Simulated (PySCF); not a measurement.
## A study: C₆H₈, SMILES `C1=CC=CCC1`

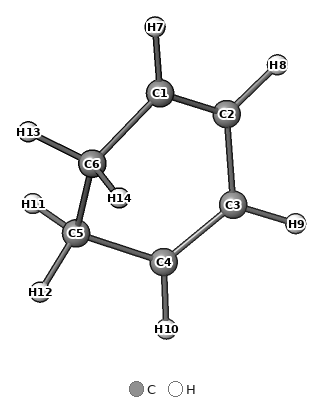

The molecule, with its atoms numbered as below. No frequency check shows the geometry to be a minimum.

Coordinates in Å:

```
C1      -0.1121    1.4062    0.0642
C2      -1.2506    0.7180    0.1070
C3      -1.2506   -0.7180   -0.1070
C4      -0.1121   -1.4062   -0.0642
C5       1.1866   -0.7227    0.2492
C6       1.1866    0.7227   -0.2492
H7      -0.0935    2.4788    0.1903
H8      -2.1972    1.2044    0.2913
H9      -2.1972   -1.2044   -0.2913
H10     -0.0935   -2.4788   -0.1903
H11      1.3240   -0.7375    1.3380
H12      2.0228   -1.2690   -0.1904
H13      2.0228    1.2690    0.1904
H14      1.3240    0.7375   -1.3380
```

Part 1: Bonding charge

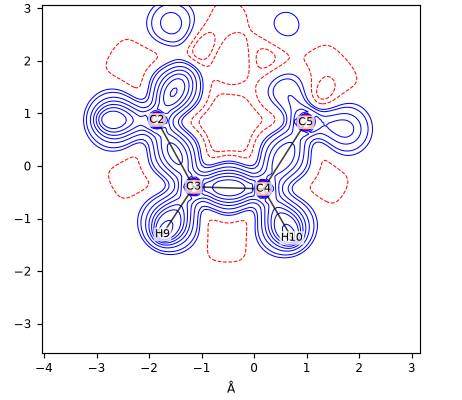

Deformation density (molecule less spherical, spin-averaged free atoms) in the plane of C2, C3, C4, C5, H9 and H10; contours at ±0.05 to ±0.8 e/Å³; solid blue lines: gain, dashed red lines: loss.

Method: ωB97X/def2-SVP; geometry: GFN2-xTB; program: PySCF.

How much density has each bond in this plane gained at its critical point, relative to the free atoms?

Answer. C4–H10: +0.72 e/Å³ at the bond critical point (bond length 1.08 Å, Mayer order 1.0). C3–H9: +0.72 e/Å³ at the bond critical point (bond length 1.08 Å, Mayer order 1.0). C3–C4: +0.71 e/Å³ at the bond critical point (bond length 1.33 Å, Mayer order 1.9). C2–C3: +0.55 e/Å³ at the bond critical point (bond length 1.45 Å, Mayer order 1.1). C4–C5: +0.49 e/Å³ at the bond critical point (bond length 1.50 Å, Mayer order 1.0). In all, 3.3 electrons gather in the regions of gain relative to the promolecule.

Where do the Hirshfeld charges lie?

Answer. The highest Hirshfeld charge is on H8 and H9 (+0.04 e), the lowest on C5 and C6 (−0.07 e).

Part 2: Bond critical points

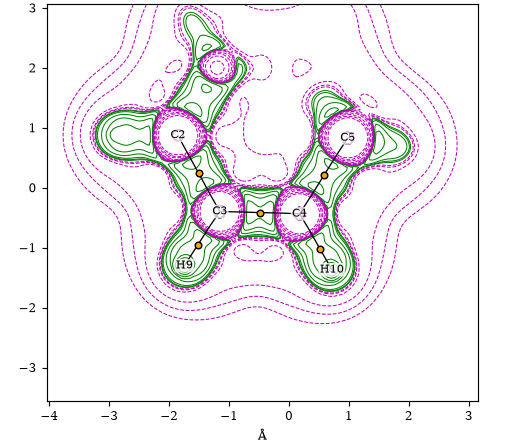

Negative Laplacian of the density (−∇²ρ) in the plane of C2, C3, C4, C5, H9 and H10 (solid green lines positive, dashed magenta lines negative, contours at ±0.02 to ±8 a.u.), with bond paths and bond critical points (dots).

Sort the bonds in the plane by the sign of ∇²ρ at their critical points.

Answer. Concentrated (∇²ρ < 0): C3–C4 (−0.90 a.u.); C4–H10 (−1.07 a.u.); C3–H9 (−1.07 a.u.); C2–C3 (−0.70 a.u.); C4–C5 (−0.61 a.u.). At none is it depleted.

Where along C4–H10 does the critical point lie?

Answer. 0.68 Å from C4 and 0.40 Å from H10.

Part 3: Local ionisation energy

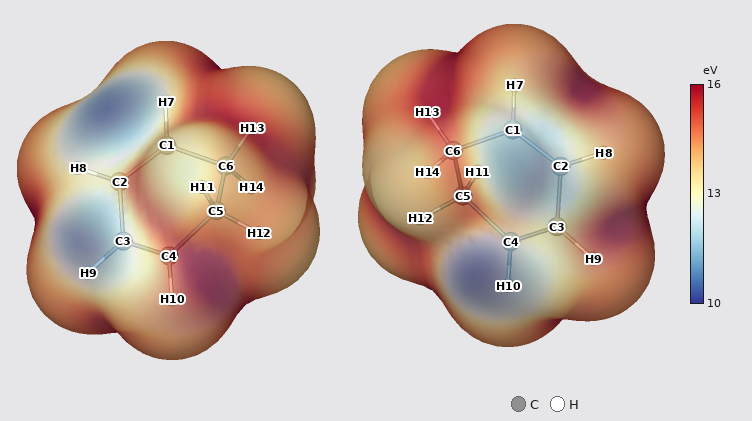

Average local ionisation energy on the surface of electron density 0.001 a.u. (back view left, front view right).

Locate the minima of the map.

Answer. The lowest value is 10.7 eV, over C1, off the plane of its three bonds (2.1 Å), and at like points elsewhere. Further minima include 13.3 eV, 1.4 Å from H11, and at like points elsewhere. For comparison, the highest occupied orbital lies at −8.4 eV.

What volume does the surface enclose, and what is the dipole moment?

Answer. About 122 Å³; the dipole moment is 0.4 D.

Part 4: Magnetic shielding

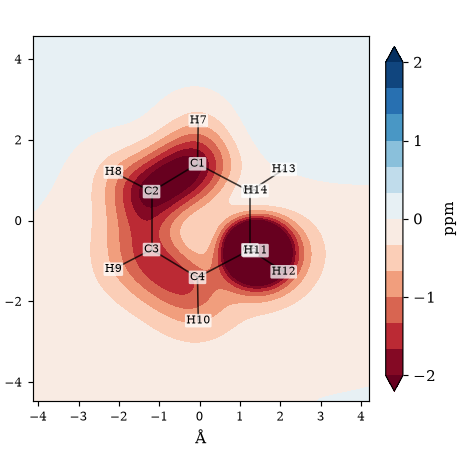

Isotropic NICS 1.7 Å above the plane of the 6-membered ring C1/C2/C3/C4/C5/C6; GIAO shieldings; atoms are projected onto the map; negative values mean shielding.

Method: B3LYP/def2-SVP; geometry: GFN2-xTB; program: PySCF.

Is the ring aromatic by this magnetic criterion?

Answer. It is neither clearly shielded nor deshielded above its centre; an sp³ atom breaks the ring's conjugation, so the values mix its σ bonds and separate π bonds and show no closed π ring current: NICS(0) = +3.0, NICS(1) = −0.3, NICS(1)zz = +4.4 ppm.

What absolute proton shieldings does the same calculation give?

Answer. From 26.0 ppm (H8 and H9) to 29.9 ppm (H12 and H13).

Part 5: Stretching a bond

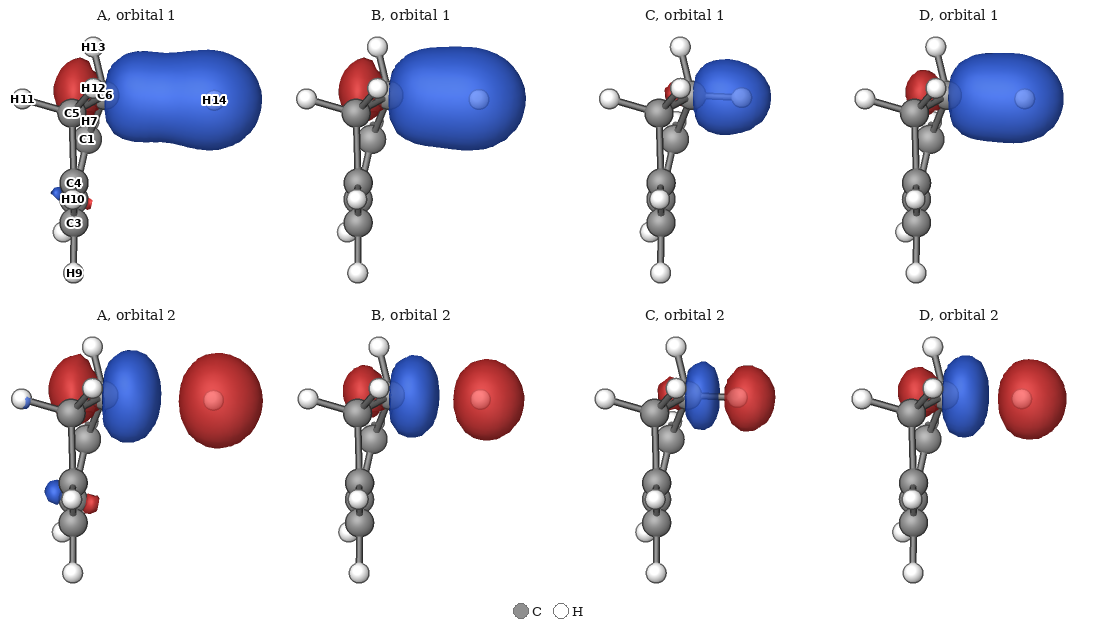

Rigid stretch of the C6–H14 bond. The two CASSCF(2,2) natural orbitals nearest half filling (orbital 1 the more occupied).

PySCF calculation, 6-31G* basis, gas phase; geometry: GFN2-xTB.

The columns are at 1.07, 1.66, 1.93 and 2.35 Å, in some order. Assign them, and give the occupations.

Answer. A: 2.35 Å, occupations 1.64 and 0.36. B: 1.93 Å, occupations 1.83 and 0.17. C: 1.07 Å, occupations 1.98 and 0.02. D: 1.66 Å, occupations 1.91 and 0.09.

UHF's ⟨S²⟩ passes 1 along the scan (up to 1.45), so it also polarises electrons outside the stretched bond; its energy lowering isn't due to that bond alone.

UHF already breaks spin symmetry near equilibrium here (⟨S²⟩ = 0.42 at 1.07 Å), for reasons apart from this bond.

How much energy does the stretch cost?

Answer. By CASSCF, 3.9 eV from the lowest point of the scan (1.07 Å) to 3.00 Å; RHF gives 6.6 eV from its own lowest point. The fragments aren't relaxed and dynamic correlation is missing, so this isn't a bond dissociation energy.

Cost: 3 timed runs behind this (inputs of 14 atoms) took 9.3 s to 2.6 min of wall time each, on one thread of AMD EPYC 9R14 (Zen 4). The hosts were shared with other jobs, which can slow a run.
